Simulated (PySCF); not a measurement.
C4H6FN (SMILES [H]/N=C(\C)C(=C)F)

The calculation's input:

```
{"job": {"kind": "uv", "xc": "CAM-B3LYP", "basis": "def2-SVPD", "dynamic": true, "nstates": 6, "ntriplets": 0}, "charge": 0, "multiplicity": 1}
C      2.193773     0.427586    -0.306739
C      1.000965    -0.153201    -0.407856
F      0.837050    -1.261687    -1.143242
C     -0.255633     0.311335     0.239583
C     -1.483478    -0.498318    -0.064322
N     -0.197129     1.341239     0.985320
H      2.277366     1.324418     0.306357
H      3.063732     0.017181    -0.820770
H     -1.341449    -1.548749     0.232773
H     -1.685278    -0.506056    -1.146811
H     -2.357204    -0.089591     0.461238
H     -1.122863     1.557781     1.364359
```

Command:

```sh
OMP_NUM_THREADS=1 python probes_run.py task.json out
```

Geometry: PBE0-D3(BJ)/def2-SVP.

These are results of PySCF, CAM-B3LYP/def2-SVPD, SCF density, gas phase, not measurements.

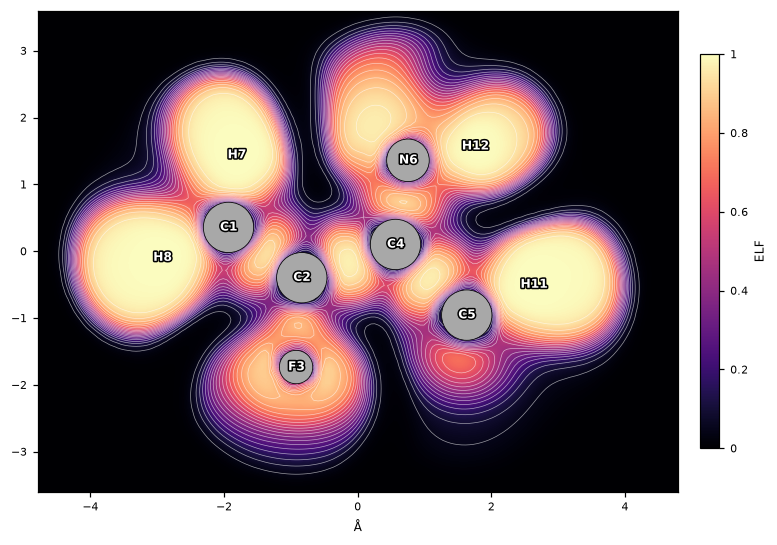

Figure 1. Electron localisation function on the plane of atoms C5, C4 and N6. Grey discs cover the atomic cores.

What do the fields say about this system?

Answer.
- Atoms in the plane: C, F, N and H.
- C–N (1.27 Å): the ELF peaks at about 0.90 between the atoms: localised, covalent bonding.
- C–C (1.33 Å): the ELF peaks at about 0.95 between the atoms (a multiple bond).
- C–F (1.34 Å): the ELF peaks at about 0.85 between the atoms, as expected for a polar covalent bond.
- N–H (1.02 Å): the ELF climbs to about 1 towards the hydrogen, as it does in any bond to H: an ordinary covalent bond to hydrogen.
- C–C (1.49 Å): the ELF peaks at about 1 between the atoms (a covalent bond).
- The ELF also peaks beside F3 and N6, away from the bonds: lone-pair regions.

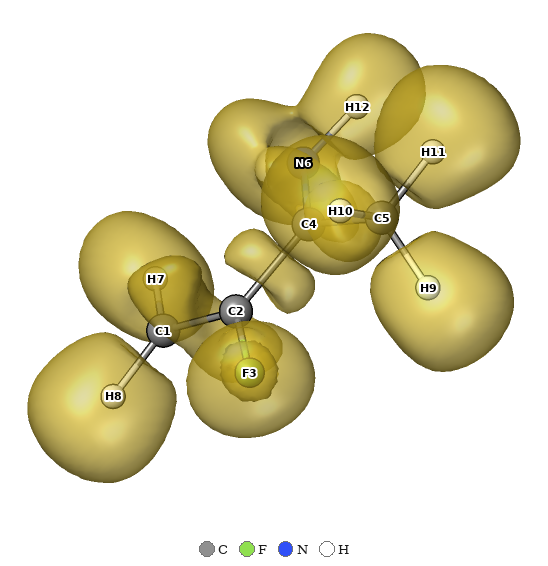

Figure 2. Isosurface of the electron localisation function at 0.75 (yellow), seen at an oblique angle. Core shells and regions of very low density are left out.

What do the ELF domains correspond to?

Answer. The surface consists of three regions between bonded C–C atoms (shared pairs), five regions around hydrogen nuclei, one region on F in which the atom's valence shell and bonds are merged and one joined region spread over several atoms (H, N), in which their bonds and any lone pairs are merged.

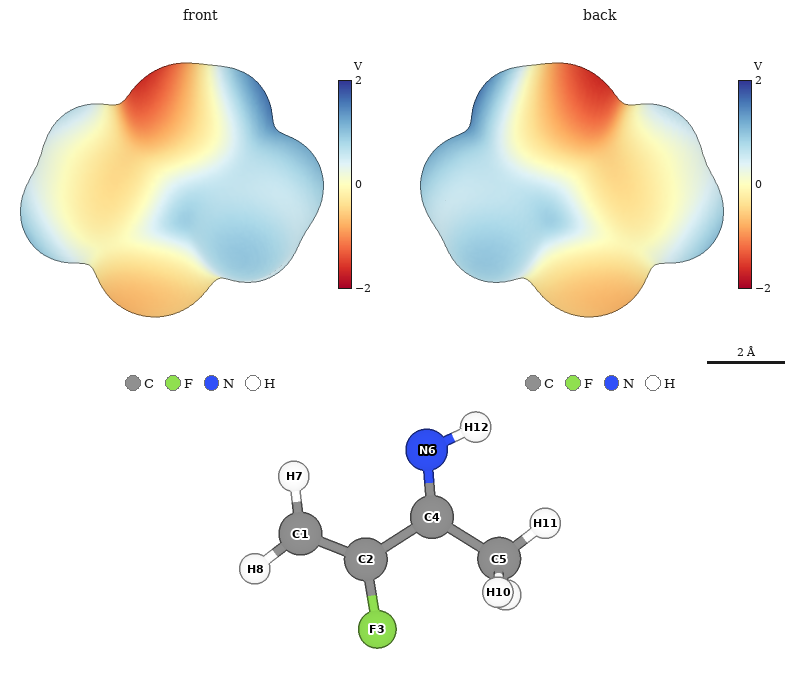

Figure 3. The molecular electrostatic potential painted on the density surface at 0.002 e/bohr³, seen from the front and from behind; the colour scale runs from red (negative) to blue (positive). The bare structure is drawn below in the same view.

Describe the electrostatic potential map.

Answer. The most negative region (about −1.6 V) lies over N6, the most positive (about +1.5 V) over H12. N6 is a likely acceptor of a hydrogen bond.

How polar is the molecule by this calculation?

Answer. Its dipole moment is 1.43 D.

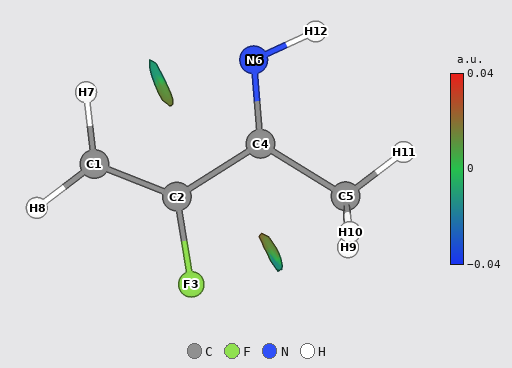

Figure 4. Non-covalent interaction (NCI) plot: the surface where the reduced density gradient is 0.5, for densities under 0.05 a.u., coloured by sign(λ₂)ρ; seen across its widest extent.

What holds or crowds the atoms apart from the covalent bonds?

Answer. Between C5 and C4 on one side and F3 and C2 on the other: a weak contact, attractive (blue-green) on one side and crowded (olive to red) on the other; between N6 and C4 on one side and C1 and H7 on the other: a weak contact, attractive (blue-green) on one side and crowded (olive to red) on the other.

Cost: the TDDFT CAM-B3LYP/def2-SVPD run behind this (12 atoms in its input) took 47 s on one thread of Arm Neoverse N1, with a peak memory of 0.81 GiB. The host was shared with other jobs, which can slow a run.
